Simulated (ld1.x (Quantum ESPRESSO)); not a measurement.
# Pseudopotential generation for Ho: TM, PBE

Task: generate the file, and judge it by its errors in other configurations, its logarithmic derivatives, its ghosts and its cutoff.

The numbers are computed with ld1.x (Quantum ESPRESSO) 7.5 (PBE, scalar-relativistic, spin-unpolarised reference atom).

### Step 1. Settings

Typed settings, in words:

- element: holmium (Ho, Z = 67)
- type: norm-conserving Troullier–Martins (Kleinman–Bylander form)
- frozen core: [Xe]
- valence charge: 13
- reference configuration: 4f11 5d1 6s1 6p0
- partial waves: 6s (bound): rc 3.20 bohr; 6p (bound, empty): rc 4.20 bohr; 4f (bound): rc 1.40 bohr; 5d (bound): rc 2.25 bohr
- local potential: the d channel
- core correction: not asked for

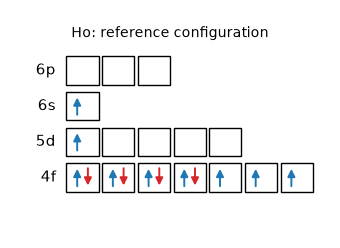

The outer shells as boxes. The arrows follow Hund's rule for the drawing; the calculation itself is spin-unpolarised.

The nodes and maxima of the atom's own shells, from an earlier all-electron run, set the scale for the radii.

All-electron outer shells of the reference configuration (PBE, scalar-relativistic, ld1.x):

```tsv
shell	level (eV)	outermost node (bohr)	outermost maximum (bohr)
5s	-49.72	0.61	1.14
5p	-25.27	0.66	1.29
6s	-3.66	1.55	3.47
4f	-2.56	–	0.53
6p	-1.17	1.91	4.99
5d	-0.84	0.75	2.19
```

### Step 2. Generating the potential

Ho.in reads:

```
 &input
   title='Ho', zed=67., rel=1, dft='PBE', iswitch=3,
   config='[Xe] 4f11 5d1 6s1 6p0',
   nld=4, rlderiv=4.55, eminld=-2.0, emaxld=5.0, deld=0.02
 /
 &inputp
   pseudotype=2, tm=.true., lloc=2,
   nlcc=.false.,
   file_pseudopw='Ho.UPF', file_wfcaegen='ae.wfc', file_wfcncgen='nc.wfc', file_beta='beta', file_chi='chi'
 /
4
6S  1  0   1.00   0.00  3.20  3.20  0.0
6P  2  1   0.00   0.00  4.20  4.20  0.0
4F  4  3  11.00   0.00  1.40  1.40  0.0
5D  3  2   1.00   0.00  2.25  2.25  0.0
 &test
   configts(1)='4f11 5d1 6s1 6p0'
 /
```

Launch:

```console
$ ld1.x < Ho.in > Ho.out
```

What the program wrote to Ho.out (without the banner and most projector matrices):

```text
     Program LD1 v.7.5
     --------------------------- All-electron run ----------------------------

     Ho
     scalar relativistic calculation

     atomic number is 67.00
     dft =PBE   lsd =0 sic =0 latt =0  beta=0.20 tr2=1.0E-14
     Exchange-correlation= PBE
                           (   1   4   3   4   0   0   0)
     mesh =1265 r(mesh) =  99.01857 a.u. xmin = -7.00 dx = 0.01250
     1 Ry =  13.60569312 eV, c = 137.03599908

     n l     nl                  e(Ry)          e(Ha)          e(eV)
     1 0     1S 1( 2.00)     -4079.2083     -2039.6042    -55500.4566
     2 0     2S 1( 2.00)      -682.2713      -341.1357     -9282.7744
     2 1     2P 1( 6.00)      -604.3728      -302.1864     -8222.9111
     3 0     3S 1( 2.00)      -152.3517       -76.1759     -2072.8505
     3 1     3P 1( 6.00)      -128.5516       -64.2758     -1749.0337
     4 0     4S 1( 2.00)       -30.0602       -15.0301      -408.9894
     4 1     4P 1( 6.00)       -22.2293       -11.1147      -302.4457
     3 2     3D 1(10.00)       -98.3760       -49.1880     -1338.4732
     5 0     5S 1( 2.00)        -3.6541        -1.8271       -49.7166
     5 1     5P 1( 6.00)        -1.8572        -0.9286       -25.2685
     4 2     4D 1(10.00)       -11.6565        -5.8283      -158.5949
     4 3     4F 1(11.00)        -0.1883        -0.0942        -2.5622
     5 2     5D 1( 1.00)        -0.0618        -0.0309        -0.8407
     6 0     6S 1( 1.00)        -0.2691        -0.1345        -3.6608
     6 1     6P 1( 0.00)        -0.0861        -0.0431        -1.1715

     final scf error:  6.4E-15 reached in  38 iterations

     Etot =  -25232.499111 Ry,  -12616.249556 Ha, -343305.639637 eV

     Ekin =   27291.802617 Ry,   13645.901308 Ha,  371323.891175 eV
     Encl =  -61842.596680 Ry,  -30921.298340 Ha, -841411.392361 eV
     Eh   =    9858.847528 Ry,    4929.423764 Ha,  134136.454006 eV
     Exc  =    -540.552575 Ry,    -270.276288 Ha,   -7354.592456 eV

     normalization and overlap integrals

     s(1S/1S) =  1.000000  <r> =   0.0207  <r2> =    0.0006  r(max) =   0.0132
     s(2S/2S) =  1.000000  <r> =   0.0881  <r2> =    0.0092  r(max) =   0.0749
     s(2P/2P) =  1.000000  <r> =   0.0781  <r2> =    0.0074  r(max) =   0.0605
     s(3S/3S) =  1.000000  <r> =   0.2298  <r2> =    0.0604  r(max) =   0.2113
     s(3P/3P) =  1.000000  <r> =   0.2289  <r2> =    0.0607  r(max) =   0.2086
     s(4S/4S) =  1.000000  <r> =   0.5188  <r2> =    0.3038  r(max) =   0.4821
     s(4P/4P) =  1.000000  <r> =   0.5500  <r2> =    0.3442  r(max) =   0.5068
     s(3D/3D) =  1.000000  <r> =   0.2079  <r2> =    0.0507  r(max) =   0.1687
     s(5S/5S) =  1.000000  <r> =   1.2781  <r2> =    1.8421  r(max) =   1.1420
     s(5P/5P) =  1.000000  <r> =   1.5264  <r2> =    2.6622  r(max) =   1.2941
     s(4D/4D) =  1.000000  <r> =   0.5963  <r2> =    0.4129  r(max) =   0.5196
     s(4F/4F) =  1.000001  <r> =   0.8601  <r2> =    1.0510  r(max) =   0.5261
     s(5D/5D) =  1.000000  <r> =   4.0179  <r2> =   21.7827  r(max) =   2.1876
     s(6S/6S) =  1.000000  <r> =   4.1555  <r2> =   19.7888  r(max) =   3.4740
     s(6P/6P) =  1.000000  <r> =   6.2411  <r2> =   45.4072  r(max) =   4.9919

     ------------------------ End of All-electron run ------------------------

     --------------------- Generating NC pseudopotential ---------------------

      Generating local pot.: lloc=2, matching radius rcloc =   2.2500

      Wfc   6S  rcut= 3.223  Using Troullier-Martins method

      Wfc   6P  rcut= 4.243  Using Troullier-Martins method

      Wfc   4F  rcut= 1.412  Using Troullier-Martins method

     ------------------- End of pseudopotential generation -------------------

     [... the all-electron block is printed once more ...]


     Computing logarithmic derivative in   4.54522
     Computing logarithmic derivative in   4.54522
     Computing the partial wave expansion
     R is outside the sphere for l=    0 j= 0.00
     R is outside the sphere for l=    1 j= 0.00
       no projector for channel:   2
     R is outside the sphere for l=    3 j= 0.00

     ---------------------- Testing the pseudopotential ----------------------

     Ho
     scalar relativistic calculation

     atomic number is 67.00   valence charge is 13.00
     dft =PBE   lsd =0 sic =0 latt =0  beta=0.20 tr2=1.0E-14
     mesh =1265 r(mesh) =  99.01857 xmin = -7.00 dx = 0.01250

     n l     nl             e AE (Ry)        e PS (Ry)    De AE-PS (Ry)
     4 3     4F   1(11.00)       -0.18832       -0.18832        0.00000
     3 2     5D   1( 1.00)       -0.06179       -0.06179       -0.00000
     1 0     6S   1( 1.00)       -0.26906       -0.26906        0.00000
     2 1     6P   1( 0.00)       -0.08611       -0.08611       -0.00000

     eps = 5.8E-15  iter = 18

     Etot =  -25232.499111 Ry,  -12616.249556 Ha, -343305.639637 eV
     Etotps =  -134.293880 Ry,     -67.146940 Ha,   -1827.161321 eV

     Ekin =     319.499761 Ry,     159.749881 Ha,    4347.015701 eV
     Encl =    -322.633247 Ry,    -161.316623 Ha,   -4389.648948 eV
     Ehrt =     137.977340 Ry,      68.988670 Ha,    1877.277343 eV
     Ecxc =     -20.687250 Ry,     -10.343625 Ha,    -281.464371 eV
     Epseu=    -248.450484 Ry,    -124.225242 Ha,   -3380.341047 eV

     ---------------------- End of pseudopotential test ----------------------
```

Run time: 2.4 s. Hardware: 1 thread of Neoverse-V1, shared host. (Generation and the later configuration tests together.)

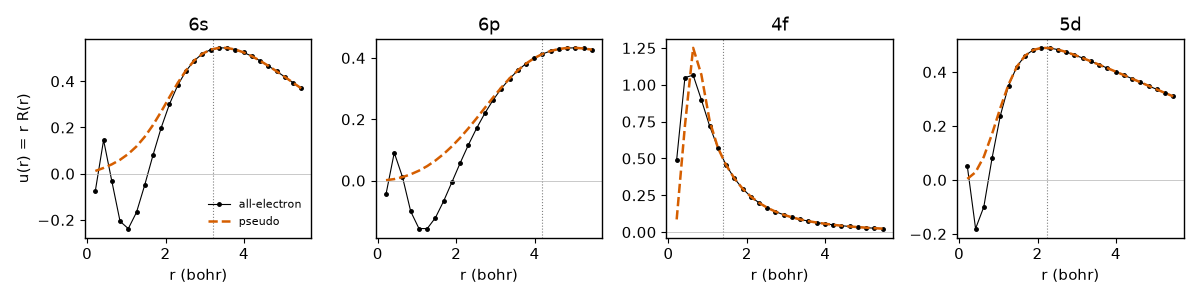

All-electron and pseudo partial waves (6s, 6p, 4f, 5d), with the matching radii dotted. The curves join 26 sampled radii, too few to resolve the innermost nodes.

### Step 3. Configuration tests

Ho.test.in reads:

```
 &input
   title='Ho', zed=67., rel=1, dft='PBE', iswitch=2,
   config='[Xe] 4f11 5d1 6s1 6p0'
 /
 &test
   file_pseudo='Ho.UPF', nconf=8,
   configts(1)='4f11 5d1 6s1 6p0',
   configts(2)='4f11 5d0 6s2 6p0',
   configts(3)='4f11 5d0 6s1 6p0',
   configts(4)='4f11 5d0 6s0 6p0',
   configts(5)='4f10 5d1 6s2 6p0',
   configts(6)='4f9 5d0 6s0 6p0',
   configts(7)='4f10 5d0 6s2 6p0',
   configts(8)='4f11 5d0.5 6s1.5 6p0'
 /
```

Launch:

```console
$ ld1.x < Ho.test.in > Ho.test.out
```

Ho.test.out, the pseudopotential blocks, each with the warnings that came before it:

```text
     ---------------------- Testing the pseudopotential ----------------------

     Ho
     scalar relativistic calculation

     atomic number is 67.00   valence charge is 13.00
     dft =PBE   lsd =0 sic =0 latt =0  beta=0.20 tr2=1.0E-14
     mesh =1265 r(mesh) =  99.01857 xmin = -7.00 dx = 0.01250

     n l     nl             e AE (Ry)        e PS (Ry)    De AE-PS (Ry)
     4 3     4F   1(11.00)       -0.18832       -0.18832       -0.00000
     3 2     5D   1( 1.00)       -0.06179       -0.06179       -0.00000
     1 0     6S   1( 1.00)       -0.26906       -0.26906        0.00000
     2 1     6P   1( 0.00)       -0.08611       -0.08611       -0.00000

     eps = 7.8E-15  iter = 21

     Etot =  -25232.499112 Ry,  -12616.249556 Ha, -343305.639639 eV
     Etotps =  -134.293880 Ry,     -67.146940 Ha,   -1827.161317 eV

     Ekin =     319.499762 Ry,     159.749881 Ha,    4347.015719 eV
     Encl =    -322.633247 Ry,    -161.316623 Ha,   -4389.648946 eV
     Ehrt =     137.977340 Ry,      68.988670 Ha,    1877.277342 eV
     Ecxc =     -20.687250 Ry,     -10.343625 Ha,    -281.464372 eV
     Epseu=    -248.450485 Ry,    -124.225243 Ha,   -3380.341059 eV

     ---------------------- End of pseudopotential test ----------------------

     Warning: n=2, l=1 expected 0 nodes, found 1
     ---------------------- Testing the pseudopotential ----------------------

     Ho
     [...]
     n l     nl             e AE (Ry)        e PS (Ry)    De AE-PS (Ry)
     4 3     4F   1(11.00)       -0.23094       -0.24086        0.00993  !
     3 2     5D   1( 0.00)       -0.07655       -0.07508       -0.00147
     1 0     6S   1( 2.00)       -0.27842       -0.27887        0.00046
     2 1     6P   1( 0.00)       -0.08425       -0.08843        0.00418

     eps = 9.5E-15  iter = 31

     Etot =  -25232.704068 Ry,  -12616.352034 Ha, -343308.428208 eV
     Etotps =  -134.499964 Ry,     -67.249982 Ha,   -1829.965240 eV
     dEtot_ae =      -0.204956 Ry
     dEtot_ps =      -0.206085 Ry,   Delta E=       0.001128 Ry

     [...]
     ---------------------- End of pseudopotential test ----------------------

     ---------------------- Testing the pseudopotential ----------------------

     Ho
     [...]
     n l     nl             e AE (Ry)        e PS (Ry)    De AE-PS (Ry)
     4 3     4F   1(11.00)       -0.70925       -0.71858        0.00933  !
     3 2     5D   1( 0.00)       -0.49731       -0.49268       -0.00463
     1 0     6S   1( 1.00)       -0.65789       -0.65378       -0.00410
     2 1     6P   1( 0.00)       -0.40079       -0.40079        0.00000

     eps = 6.9E-15  iter = 35

     Etot =  -25232.240386 Ry,  -12616.120193 Ha, -343302.119493 eV
     Etotps =  -134.036700 Ry,     -67.018350 Ha,   -1823.662208 eV
     dEtot_ae =       0.258726 Ry
     dEtot_ps =       0.257180 Ry,   Delta E=       0.001546 Ry

     [...]
     ---------------------- End of pseudopotential test ----------------------

     Warning: n=1, l=0 expected 0 nodes, found 1
     ---------------------- Testing the pseudopotential ----------------------

     Ho
     [...]
     n l     nl             e AE (Ry)        e PS (Ry)    De AE-PS (Ry)
     4 3     4F   1(11.00)       -1.26996       -1.26963       -0.00033
     3 2     5D   1( 0.00)       -0.99377       -0.96791       -0.02586  !
     1 0     6S   1( 0.00)       -1.08035       -1.08035        0.00000
     2 1     6P   1( 0.00)       -0.75086       -0.75086        0.00000

     eps = 2.9E-16  iter =  9

     Etot =  -25231.372311 Ry,  -12615.686156 Ha, -343290.308738 eV
     Etotps =  -133.187561 Ry,     -66.593781 Ha,   -1812.109086 eV
     dEtot_ae =       1.126800 Ry
     dEtot_ps =       1.106319 Ry,   Delta E=       0.020482 Ry

     [...]
     ---------------------- End of pseudopotential test ----------------------

     BEWARE! Errors in PS-KS equations
     Warning: n=3, l=2 expected 0 nodes, found 2
     Warning: n=4, l=3 expected 0 nodes, found 1
     ---------------------- Testing the pseudopotential ----------------------

     Ho
     [...]
     n l     nl             e AE (Ry)        e PS (Ry)    De AE-PS (Ry)
     4 3     4F   1(10.00)       -0.68777       -1.10235        0.41458  !
     3 2     5D   1( 1.00)       -0.16162       -0.29543        0.13381  !
     1 0     6S   1( 2.00)       -0.31880       -0.31880        0.00000
     2 1     6P   1( 0.00)       -0.09792       -0.09792        0.00000

     eps = 1.3E-15  iter = 11

     Etot =  -25232.365668 Ry,  -12616.182834 Ha, -343303.824040 eV
     Etotps =   -11.956526 Ry,      -5.978263 Ha,    -162.676826 eV
     dEtot_ae =       0.133444 Ry
     dEtot_ps =     122.337354 Ry,   Delta E=    -122.203910 Ry

     [...]
     ---------------------- End of pseudopotential test ----------------------

     ---------------------- Testing the pseudopotential ----------------------

     Ho
     [...]
     n l     nl             e AE (Ry)        e PS (Ry)    De AE-PS (Ry)
     4 3     4F   1( 9.00)       -4.08952       -4.55210        0.46258  !
     3 2     5D   1( 0.00)       -2.79219       -2.89641        0.10421  !
     1 0     6S   1( 0.00)       -2.43882       -2.43882        0.00000
     2 1     6P   1( 0.00)       -1.92370       -1.92370        0.00000

     eps = 4.6E-15  iter =  8

     Etot =  -25226.141703 Ry,  -12613.070851 Ha, -343219.142688 eV
     Etotps =  -127.544255 Ry,     -63.772127 Ha,   -1735.327991 eV
     dEtot_ae =       6.357409 Ry
     dEtot_ps =       6.749625 Ry,   Delta E=      -0.392216 Ry

     [...]
     ---------------------- End of pseudopotential test ----------------------

     BEWARE! Errors in PS-KS equations
     ---------------------- Testing the pseudopotential ----------------------

     Ho
     [...]
     n l     nl             e AE (Ry)        e PS (Ry)    De AE-PS (Ry)
     4 3     4F   1(10.00)       -1.33333       -1.83183        0.49850  !
     3 2     5D   1( 0.00)       -0.70785       -0.70785        0.00000
     1 0     6S   1( 2.00)       -0.77657       -0.77657        0.00000
     2 1     6P   1( 0.00)       -0.47498       -0.47498        0.00000

     eps = 1.1E-21  iter =  6

     Etot =  -25231.944344 Ry,  -12615.972172 Ha, -343298.091635 eV
     Etotps =   -19.871464 Ry,      -9.935732 Ha,    -270.365037 eV
     dEtot_ae =       0.554768 Ry
     dEtot_ps =     114.422416 Ry,   Delta E=    -113.867648 Ry

     [...]
     ---------------------- End of pseudopotential test ----------------------

     ---------------------- Testing the pseudopotential ----------------------

     Ho
     [...]
     n l     nl             e AE (Ry)        e PS (Ry)    De AE-PS (Ry)
     4 3     4F   1(11.00)       -0.20441       -0.20931        0.00490
     3 2     5D   1( 0.50)       -0.06590       -0.06555       -0.00035
     1 0     6S   1( 1.50)       -0.27133       -0.27190        0.00057
     2 1     6P   1( 0.00)       -0.08371       -0.08360       -0.00011

     eps = 2.5E-15  iter = 34

     Etot =  -25232.602245 Ry,  -12616.301122 Ha, -343307.042838 eV
     Etotps =  -134.397340 Ry,     -67.198670 Ha,   -1828.568969 eV
     dEtot_ae =      -0.103133 Ry
     dEtot_ps =      -0.103461 Ry,   Delta E=       0.000327 Ry

     [...]
     ---------------------- End of pseudopotential test ----------------------
```

2 tests gave no usable energy difference (4f10 5d1 6s2 6p0; 4f10 5d0 6s2 6p0).

Excitation and ionisation energies from 4f11 5d1 6s1 6p0, with the error of the potential. A star marks tests that logged a warning.

```tsv
valence configuration	charge	ΔE all-electron (eV)	error AE − PS (meV)
4f11 5d0 6s2 6p0 *	0	-2.789	+15
4f11 5d0 6s1 6p0	+1	3.520	+21
4f11 5d0 6s0 6p0 *	+2	15.331	+279
4f9 5d0 6s0 6p0	+4	86.497	-5336
4f11 5d0.5 6s1.5 6p0	0	-1.403	+4.4
```

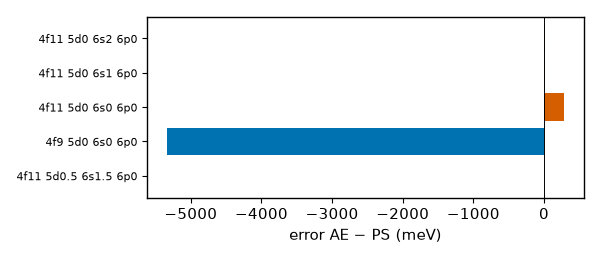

Error of the potential in each test configuration.

### Step 4. Does it scatter like the atom?

Taken from the files of the generation run. The phase is arctan(r·u′/u) with u = r·R, unwrapped, with energies in Ry. A pole is an energy at which the radial function vanishes at the test radius. The pseudo phase is shifted by a multiple of π to meet the all-electron one at the reference energy. Levels narrower than the energy grid can be missing from the poles. The last column is the largest difference on the grid between −1 and +1 Ry.

```tsv
channel	radius (bohr)	reference (Ry)	poles AE	poles PS	window around the reference with phases within 0.05 rad (Ry)	largest difference near zero (rad)
s	4.54	-0.27	0.16, 2.81	0.15, 2.44	below 0.9	0.032
p	4.54	-0.09	-1.85, 0.74, 3.61	-0.23, 0.77, 3.36	-0.2 to 1.9	3.137
d	4.54	-0.06	0.12, 1.92	0.12, 1.91, 4.99	below 3.1	0.010
f	4.54	-0.19	-0.19, 1.52, 3.83	-0.19, 1.54, 4.05	below 2.2	0.021
```

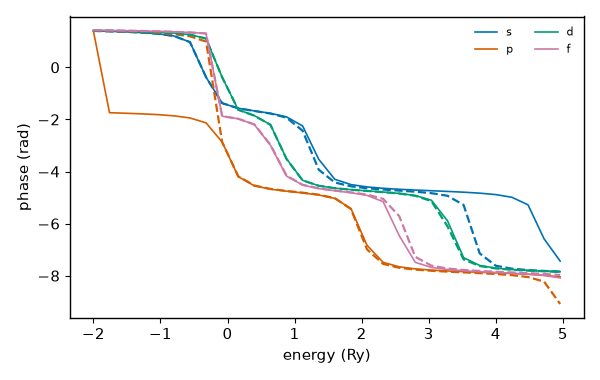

Phases by channel: all-electron solid, pseudo dashed.

### Step 5. Cutoff and ghost test in a Bessel basis

A separate test, outside the generator: the pseudo-atom's Hamiltonian at the reference potential is diagonalised in spherical Bessel functions j_l(qr) that vanish at 20 bohr, with q² up to the cutoff.

All-electron valence levels (Ry): 6s -0.2691, 6p -0.0861, 4f -0.1883, 5d -0.0618. The lowest levels of each channel (Ry) by cutoff; the last column sums, over occupied levels, occupation times the distance from the level at 400 Ry. A positive value at high cutoff is not a bound level.

```
cutoff (Ry)     s #1     s #2     p #1     p #2     f #1     d #1  Σ f·Δε (mRy)
          8  -1.7403  -0.2684  -0.0860   0.0334   0.0784  -0.0326        2963.6
         25  -2.0642  -0.2691  -0.2284  -0.0860   0.0784  -0.0617        2933.8
         50  -2.0647  -0.2691  -0.2286  -0.0860   0.0784  -0.0617        2933.8
        100  -2.0647  -0.2691  -0.2286  -0.0860   0.0784  -0.0617        2933.6
        180  -2.0647  -0.2691  -0.2286  -0.0860  -0.1797  -0.0617          94.7
        230  -2.0647  -0.2691  -0.2286  -0.0860  -0.1878  -0.0617           5.6
        400  -2.0647  -0.2691  -0.2286  -0.0860  -0.1883  -0.0617           0.0
```

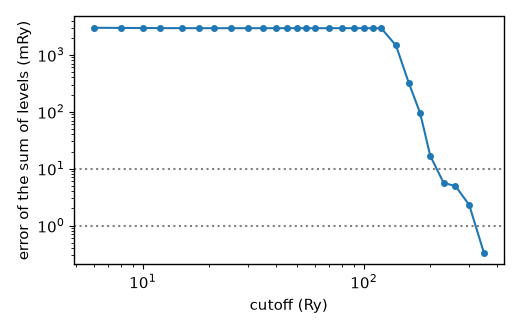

Occupation-weighted error of the valence levels against the cutoff; the dotted lines mark 10 and 1 mRy.

The sum stays within 10 mRy from 230 Ry and within 1 mRy only somewhere over 300 Ry. The sum leaves out empty levels, which can need more. Ghost test: ghost states, bound below the all-electron valence or empty levels of the same l: s at -28.1 eV, p at -3.1 eV.

### Step 6. Outcome

```
                                                quantity                                              value
               cutoffs for 10 and 1 mRy, occupied levels                             230 Ry and over 300 Ry
                                            bound ghosts                      s at -28.09 eV, p at -3.11 eV
                            largest test error (AE − PS)  -5336 meV, for 4f9 5d0 6s0 6p0 (2 tests unsolved)
largest phase difference near zero energy, channels read                                          3.137 rad
```

In words: It has a bound ghost (s, p), a state that the atom doesn't have, and that rules the file out. By total energies transferability is poor: the largest error is 5336 meV on 86.5 eV, for 4f9 5d0 6s0 6p0. That test lies far up in energy; among those under 40 eV, nearer to bonding, the largest error is 279 meV. Of the tests 2 gave no usable energy difference, which is a warning in itself. The potential is very hard: the looser tolerance needs 230 Ry. The tighter tolerance needs over 300 Ry, and converged work needs a cutoff nearer that. The slowest occupied level is 4f: taken alone it needs 230 Ry to come within 1 mRy, against 18 Ry for 5d. Of the channels read, p scatters worst near zero energy, by up to 3.14 rad. A step near π is an extra or missing state, not a misfit of shape. The pseudo curves have a pole with no partner nearby in the atom's: p at -0.23 Ry. All of this concerns the isolated atom, not yet a solid.
